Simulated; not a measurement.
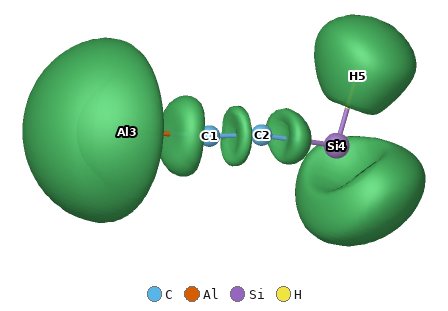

Figure. C$_{2}$HAlSi. Isosurface of the ELF at 0.85 (green), seen at a tilt. Core shells and regions of very low density are left out.

Geometry: B3LYP/6-31G*.

All numbers below come from an electronic-structure code, isolated molecule in a Gaussian basis; Kohn-Sham density functional theory, functional PBE0.

```tsv
atom	x (Å)	y (Å)	z (Å)
C	0.9227	1.5710	1.0448
C	0.9682	0.3369	0.8999
Al	0.8355	3.5513	1.1482
Si	1.0692	-1.4933	0.9406
H	0.8868	-1.6519	-0.5694
```

### Describe the localisation domains.

The ELF exceeds this value in one region between bonded C–C atoms (shared pairs), one region between bonded C–Si atoms (shared pairs), one region around a hydrogen nucleus, one lobe of the valence shell of C pointing towards Al (polar bonds), one lobe on Al, pointing away from the bonds (lone pairs) and one lobe on Si, pointing away from the bonds (lone pairs). Profiles from the grid: C–C (1.24 Å): the ELF peaks at about 0.90 between the atoms; a multiple bond. C–Si (1.83 Å): the ELF peaks at about 0.95 between the atoms: a covalent bond.

The run behind this (5 atoms in its input) needed 14 s of wall time on one thread of Intel Xeon at 2.5 GHz (Skylake/Cascade Lake). Command: `dft run input.yaml --threads 1 --pin off --max-ram 2610MiB --events-out events.jsonl --progress --plain --runs-dir runs`. The host was shared, and the program was a development build.
